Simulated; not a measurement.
# Frequency calculation of InH$_{3}$

System: InH$_{3}$, SMILES [InH3].
Method: r2SCAN/def2-TZVP, RKS, core potentials def2-TZVP.

The geometry was optimised with r2SCAN/def2-TZVP. Figures and captions count atoms from 1; the log counts them from 0 in places.

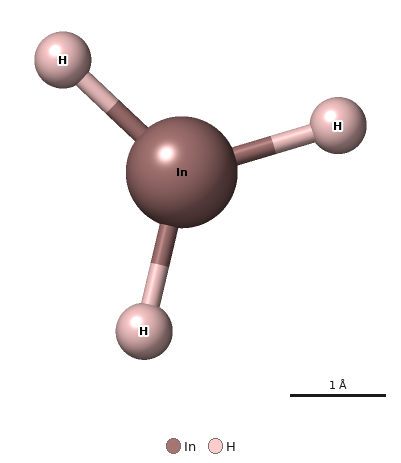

*The structure (ball-and-stick view, seen at a tilt). Sticks mark near contacts.*

The input:
```yaml
crystal:
  periodic: [false, false, false]
  atoms:
    - {symbol: In, position_ang: [0.013905, -0.015108, -0.005080]}
    - {symbol: H, position_ang: [0.414919, 1.513762, 0.677204]}
    - {symbol: H, position_ang: [-1.094026, -0.107141, -1.319534]}
    - {symbol: H, position_ang: [0.720801, -1.451914, 0.627110]}
basis:
  gaussian: {orbitals: def2-TZVP}
hamiltonian: {xc: r2scan}
phonons: {temperatures: {t_min: 298.15, t_max: 298.15, t_step: 1}}
```

Hardware: 1 thread of Arm Neoverse V2, 24 GiB of memory available, shared host.

Command:
```bash
dft run in.yaml --threads 1 --pin off --max-ram 3480MiB --events-out events.jsonl --progress --plain --runs-dir runs
```

Log:
```
Functional definition: r2SCAN
  name "r2SCAN"
  parameter k0 = 0.174
  parameter k1 = 0.065
  parameter a1 = 4.9479
  exchange = r2scan_x(k0 = k0, k1 = k1, a1 = a1)
  correlation = r2scan_c
520 factors; their error is unknown
mean field evaluation 1: about -5222.6397 eV, gradient 1.6e1 eV
mean field evaluation 2: about -5223.0584 eV, gradient 1.3e1 eV
mean field evaluation 4: about -5223.4302 eV, gradient 1.9e-1 eV
mean field evaluation 8: about -5223.4252 eV, gradient 1.4e-1 eV
mean field -5223.42519186 eV, -191.9573352362 hartree, gradient 4.7e-5 eV, S^2 0.000000; 0 other end points of the search recorded, 0 dependent functions left out
the calculation of the forces begins
reference -5223.42520813 eV, -191.9573358339 hartree; 12, 12 occupied and 56, 56 virtual orbitals, 520 factors
these checks for a lower state are left out or cut short: stability, starts, cluster_reference, orbital_swaps, neighbouring_geometries, increment
520 factors; their error is unknown
mean field evaluation 16: about -5223.4301 eV, gradient 6.7e-5 eV
mean field -5223.42516064 eV, -191.9573340886 hartree, gradient 8.3e-7 eV, S^2 0.000000; 0 other end points of the search recorded, 0 dependent functions left out
[... from here on the field's lines of each further geometry are left out, up to the last ...]
the calculation of the forces begins
reference -5223.42520119 eV, -191.9573355791 hartree; 12, 12 occupied and 56, 56 virtual orbitals, 520 factors
these checks for a lower state are left out or cut short: stability, starts, cluster_reference, orbital_swaps, neighbouring_geometries, increment
520 factors; their error is unknown
mean field -5223.42518483 eV, -191.9573349778 hartree, gradient 2.7e-6 eV, S^2 0.000000; 0 other end points of the search recorded, 0 dependent functions left out
the calculation of the forces begins
reference -5223.42520109 eV, -191.9573355755 hartree; 12, 12 occupied and 56, 56 virtual orbitals, 520 factors
Total energy: -5223.42520813 eV, -191.9573358339 hartree
Atom 0 at     0.013905    -0.015108    -0.005080 Å, force    -0.000019     0.000003     0.000036 eV/Å
Atom 1 at     0.414919     1.513762     0.677204 Å, force     0.000022     0.000009     0.000008 eV/Å
Atom 2 at    -1.094026    -0.107141    -1.319534 Å, force    -0.000042     0.000007    -0.000068 eV/Å
Atom 3 at     0.720801    -1.451914     0.627110 Å, force     0.000038    -0.000018     0.000023 eV/Å
Dipole moment:     0.000005    -0.000009    -0.000005 e Å
Vibrations: 599.17 599.19 628.21 1813.29 1813.31 1815.18 cm⁻¹, zero-point energy 0.450581 eV
```

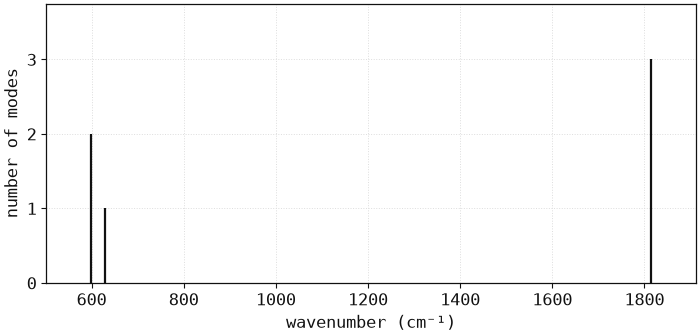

*Harmonic vibrational wavenumbers from the force constants; neighbouring modes closer than 6 cm⁻¹ are counted in one stick.*

6 modes from 599 to 1815 cm⁻¹, none imaginary.

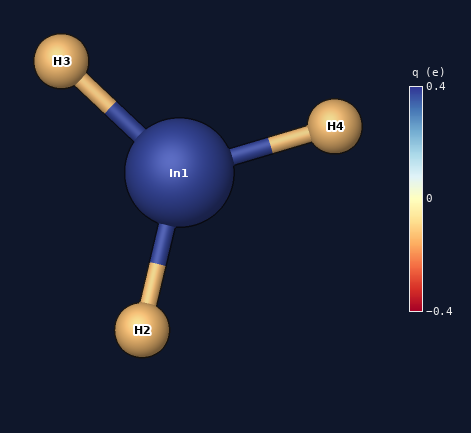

*Mulliken charges, as the colour of each atom (ball-and-stick view, seen on its broad side; atoms are numbered from 1 in the order of the input; Mulliken charges depend strongly on the basis).*

By element: In +0.38 and H −0.13 e.

Key numbers:

| quantity | value |
| --- | --- |
| outcome | converged |
| total energy | −191.957336 hartree |
| basis functions | 68 |
| largest force | 0.000 eV/Å |
| zero-point energy | 0.016559 hartree |
| dipole moment | 0.00 D |
| wavenumbers, lowest and highest | 599 and 1815 cm⁻¹ |
| wall time | 24 s |
| peak memory | 0.11 GiB |
